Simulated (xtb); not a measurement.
# Energy and gradient calculation, with input and output: CH4BrClOSi

CH4BrClOSi, computed with GFN-FF (xtb 6.7.1).

The geometry comes from this level: PBE0-D4/def2-TZVP.

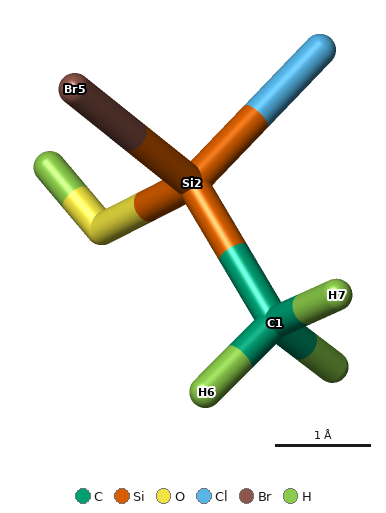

**Figure 1.** The structure as given in the input (stick view, seen at a tilt; atoms are numbered from 1 in the order of the input).

Results in brief:

| quantity | value |
| --- | --- |
| outcome | converged |
| total energy | −0.966526 hartree |
| dispersion energy | −0.005452 hartree |
| largest force | 1.072 eV/Å |
| dipole moment | 1.60 D |
| hardware | 1 thread of Intel Xeon @ 2.50GHz (Skylake/Cascade Lake), 96 GiB of memory available, shared host |
| peak memory | 0.069 GiB |

Input file (mol.xyz):
```
9
start
C     -1.13480    -0.19160     0.57050
Si     0.51090     0.23020    -0.13190
O      0.99540    -0.99180    -1.08970
Cl     1.88230     0.53990     1.36210
Br     0.41530     2.11310    -1.30630
H     -1.85750    -0.33560    -0.23500
H     -1.48730     0.60900     1.22220
H     -1.06250    -1.11400     1.15110
H      1.82660    -0.90530    -1.56010
```

File xtb.inp:
```
$chrg 0
$spin 0
$end
```

Run as:
```bash
xtb --input xtb.inp --grad --gff -- mol.xyz | tee run.log
```

Output:
```
* xtb version 6.7.1
   ID    Z sym.   atoms
    1    6 C      1
    2   14 Si     2
    3    8 O      3
    4   17 Cl     4
    5   35 Br     5
    6    1 H      6-9

           -------------------------------------------------
          |                Calculation Setup                |
           -------------------------------------------------

          program call               : xtb --input xtb.inp --grad --gff -- mol.xyz
          coordinate file            : mol.xyz
          omp threads                :                     1

          ==================== Thresholds ====================
          CN  :   150.00000
          rep :   500.00000
          disp:  2500.00000
          HB1 :   250.00000
          HB2 :   450.00000

          Pauling EN used:
          Z : 1  EN :  2.20
          Z : 6  EN :  2.55
          Z : 8  EN :  3.44
          Z :14  EN :  1.90
          Z :17  EN :  3.16
          Z :35  EN :  2.96
          electric field strengths (au): 0.000

           -------------------------------------------------
          |           Force Field Initialization            |
           -------------------------------------------------

          distances ...
          ----------------------------------------
          generating topology and atomic info file ...
          pair mat ...
          computing topology distances matrix with Floyd-Warshall algo ...
          making topology EEQ charges ...
          #fragments for EEQ constrain: 1
          ----------------------------------------
          generating topology and atomic info file ...
          pair mat ...
          computing topology distances matrix with Floyd-Warshall algo ...
          making topology EEQ charges ...
          #fragments for EEQ constrain: 1
          rings ...
          # BATM   30
          # H in HB   4

  atom   neighbors  erfCN metchar sp-hybrid imet pi  qest     coordinates
    1  C       4    3.48   0.00         3    0    0  -0.092   -2.144461   -0.362072    1.078089
    2  Si      4    3.49   0.01         3    0    0   0.332    0.965461    0.435015   -0.249255
    3  O       2    1.92   0.00         3    0    0  -0.447    1.881033   -1.874230   -2.059235
    4  Cl      1    0.99   0.00         0    0    0  -0.150    3.557031    1.020263    2.573996
    5  Br      1    0.99   0.00         0    0    0  -0.078    0.784803    3.993180   -2.468549
    6  H       1    0.97   0.00         0    0    0   0.064   -3.510166   -0.634192   -0.444086
    7  H       1    0.97   0.00         0    0    0   0.064   -2.810590    1.150843    2.309623
    8  H       1    0.97   0.00         0    0    0   0.064   -2.007834   -2.105155    2.175264
    9  H       1    0.98   0.01         0    0    0   0.244    3.451774   -1.710769   -2.948162

          #atoms :   9
          #bonds :   8
          #angl  :   13
          #tors  :   12
          #nmol  :   1
          #optfrag :   1
           -------------------------------------------------
          |                   G F N - F F                   |
          |          A general generic force-field          |
          |                  Version 1.0.3                  |
           -------------------------------------------------
          Number of HB bonds (bound hydrogen)     60
          Number of HB bonds (unbound hydrogen)   12
          Number of XB bonds                      0

 E+G (total)                   0 d,  0 h,  0 min,  0.000 sec
 distance/D3 list               ...        0 min,  0.000 sec (  0.583%)
 non bonded repulsion           ...        0 min,  0.000 sec ( 11.798%)
 dCN                            ...        0 min,  0.000 sec (  3.777%)
 EEQ energy and q               ...        0 min,  0.000 sec (  9.810%)
 D3                             ...        0 min,  0.000 sec (  9.727%)
 EEQ gradient                   ...        0 min,  0.000 sec (  4.057%)
 bonds                          ...        0 min,  0.000 sec (  7.027%)
 bend and torsion               ...        0 min,  0.000 sec ( 18.953%)
 bonded ATM                     ...        0 min,  0.000 sec (  5.372%)
 HB/XB (incl list setup)        ...        0 min,  0.000 sec ( 17.300%)

         :::::::::::::::::::::::::::::::::::::::::::::::::::::
         ::                     SUMMARY                     ::
         :::::::::::::::::::::::::::::::::::::::::::::::::::::
         :: total energy              -0.966526302573 Eh    ::
         :: gradient norm              0.036394311384 Eh/a0 ::
         ::.................................................::
         :: bond energy               -0.955779126367 Eh    ::
         :: angle energy               0.008546860326 Eh    ::
         :: torsion energy             0.000003925025 Eh    ::
         :: repulsion energy           0.067208328747 Eh    ::
         :: electrostat energy        -0.080870433818 Eh    ::
         :: dispersion energy         -0.005452166888 Eh    ::
         :: HB energy                 -0.000000043400 Eh    ::
         :: XB energy                  0.000000000000 Eh    ::
         :: bonded atm energy         -0.000183646198 Eh    ::
         :: external energy            0.000000000000 Eh    ::
         :: add. restraining           0.000000000000 Eh    ::
         :: total charge              -0.000000000000 e     ::
         :::::::::::::::::::::::::::::::::::::::::::::::::::::

           -------------------------------------------------
          |                Property Printout                |
           -------------------------------------------------

molecular dipole:
                 x           y           z       tot (Debye)
 q only:       -0.623      -0.085      -0.002       1.599

           -------------------------------------------------
          | TOTAL ENERGY               -0.966526302573 Eh   |
          | GRADIENT NORM               0.036394311384 Eh/α |
           -------------------------------------------------
########################################################################
[WARNING] Runtime exception occurred
-1- gfnff_setup: Could not read topology file.
########################################################################

------------------------------------------------------------------------
------------------------------------------------------------------------
 total:
 *  cpu-time:     0 d,  0 h,  0 min,  0.003 sec
 * ratio c/w:     0.996 speedup
 SCF:
 *  cpu-time:     0 d,  0 h,  0 min,  0.000 sec
 * ratio c/w:     0.981 speedup
```
